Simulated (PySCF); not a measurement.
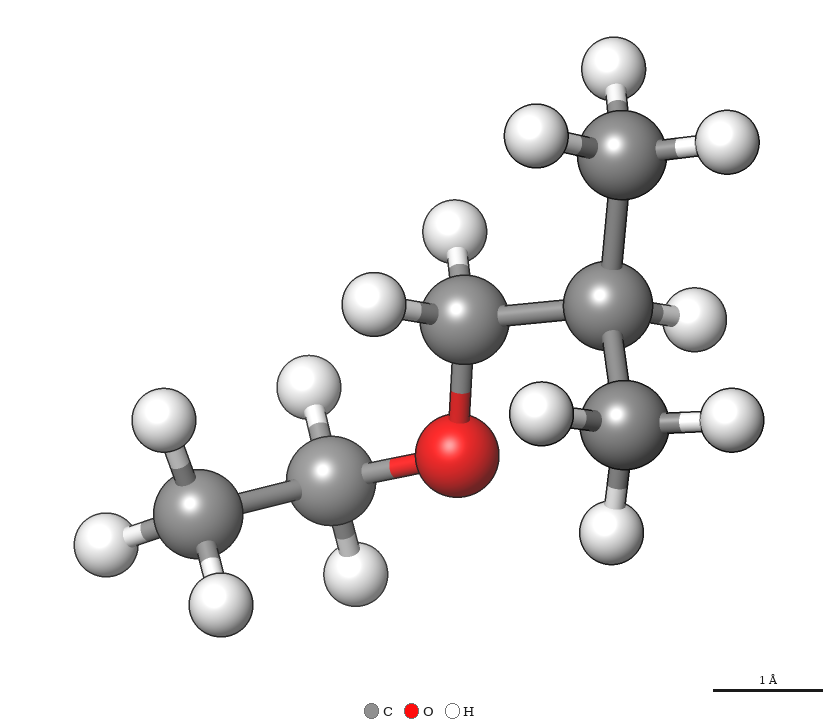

Every bond is drawn as one stick, whatever its order.

Identify the structure.

It has 21 atoms: 6 carbon, 14 hydrogen and 1 oxygen (C₆H₁₄O). As SMILES it reads `CCOCC(C)C`. It has no ring. Among its groups: ether. This geometry has C1 symmetry. Coordination: 6 C tetrahedral; 1 O bent.

More results for the same structure follow; atom numbers are the same in all pictures, views and colours differ. The computed structure is the end point of a PBE0-D3(BJ)/def2-SVP optimisation. No frequency run is at hand to confirm it as a minimum.

Geometry

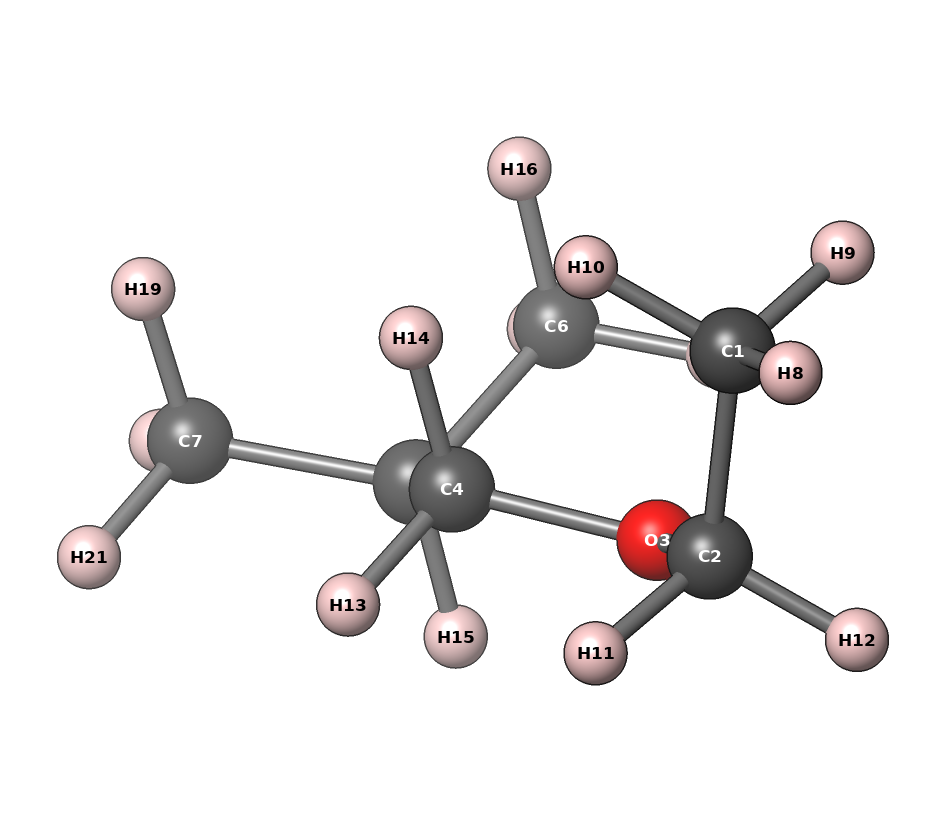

O3 lies behind C2. The molecule seen a little off the C2–O3 bond, C2 in front. Atoms fade into the background with distance from the viewer. No frequency run is at hand to confirm it as a minimum.

Question: What is the torsion angle C1–C2–O3–C4? The sign is positive where the front bond must turn clockwise to cover the back bond.

Answer: −76°, synclinal (gauche).

NMR shielding

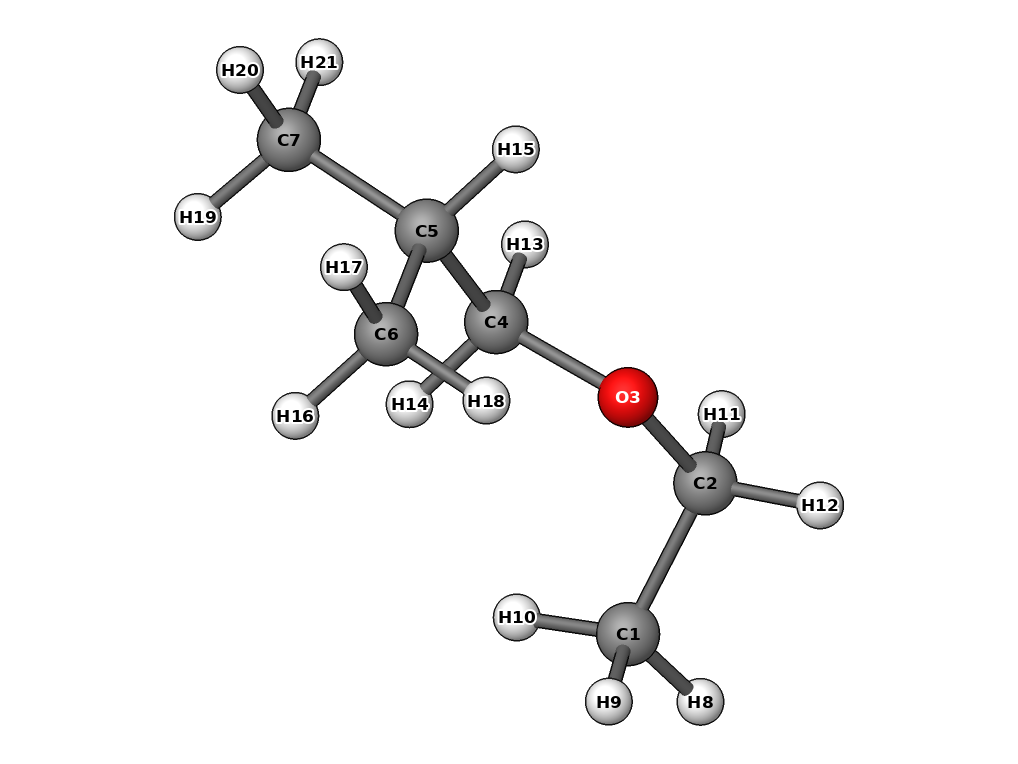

The questions are on isotropic NMR shieldings of the C atoms. No frequency run is at hand to confirm it as a minimum. Method: GIAO ωB97X-D/pcSseg-1 NMR shielding, non-relativistic, IEF-PCM chloroform (PySCF 2.14.0).

List the isotropic NMR shieldings of the C atoms.

```
atom  σ (ppm)
  C1    170.1
  C2    118.4
  C4    109.2
  C5    154.1
  C6    163.8
  C7    164.7
```

Dipole moment

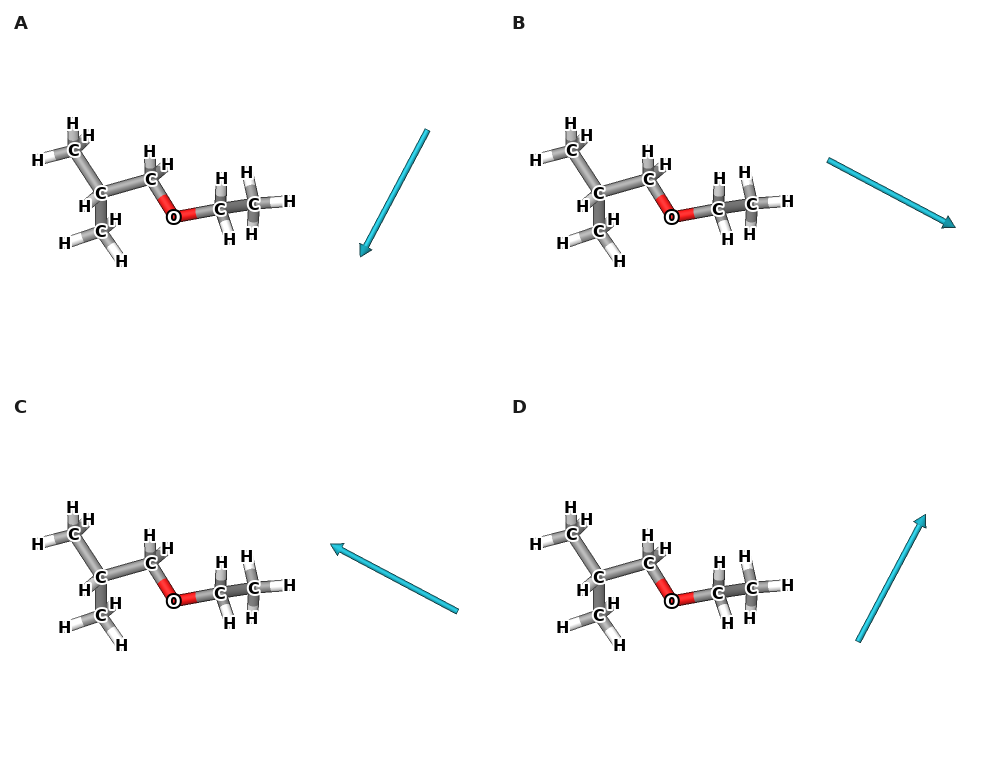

The same molecule four times, each with an arrow. No frequency run is at hand to confirm it as a minimum. Properties computed with WP04/pcSseg-1 in chloroform (IEF-PCM) (PySCF 2.14.0).

Question: Which arrow points along the dipole moment, from the negative to the positive end?

Answer: D. The dipole moment is 1.52 D.

Excitation

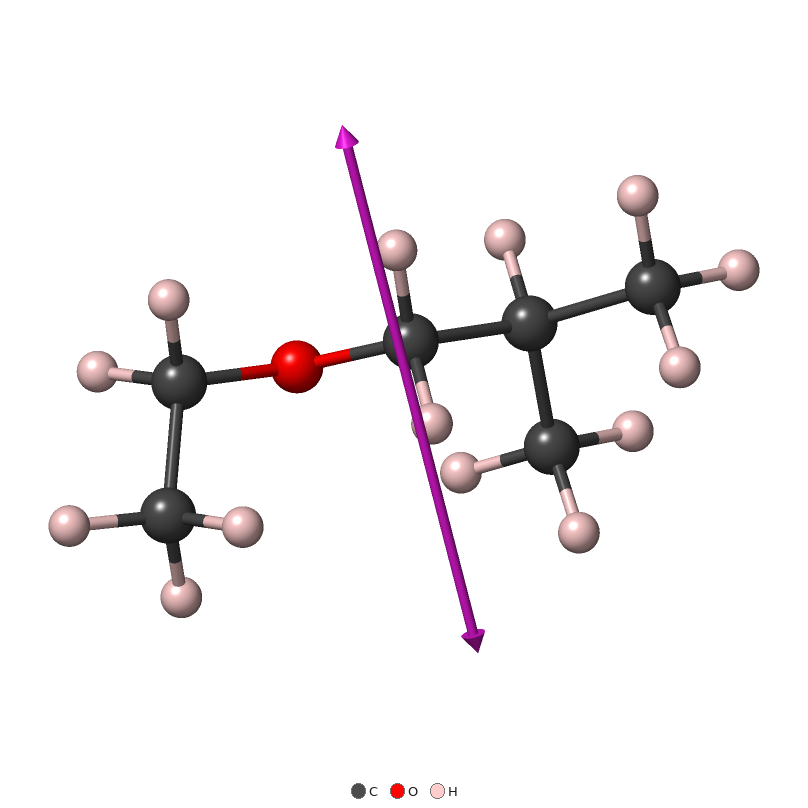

The double arrow shows the direction of the transition dipole to excited singlet state 4 (its length means nothing). No frequency run is at hand to confirm it as a minimum. Properties computed with TDDFT PBE0/def2-SVPD, vertical, IEF-PCM chloroform (non-equilibrium linear response), core orbitals frozen in the response (PySCF 2.14.0).

Question: Give its energy, strength and character.

Answer: 7.85 eV (158 nm), oscillator strength 0.041, mainly HOMO → LUMO+3 (weight 0.91); transition dipole 1.18 D.

Wall-clock times with 21 atoms in the input: WP04/pcSseg-1 NMR shielding, 22 s; wB97X-D/pcSseg-1 NMR shielding, 32 s; TDDFT PBE0/def2-SVPD, 38 s; PBE0-D3(BJ)/def2-SVP geometry optimisation, 88 s. They ran on one thread of Intel Xeon Platinum 8581C. Each time covers all that its run computed. The hosts were shared with other jobs, which can slow a run.
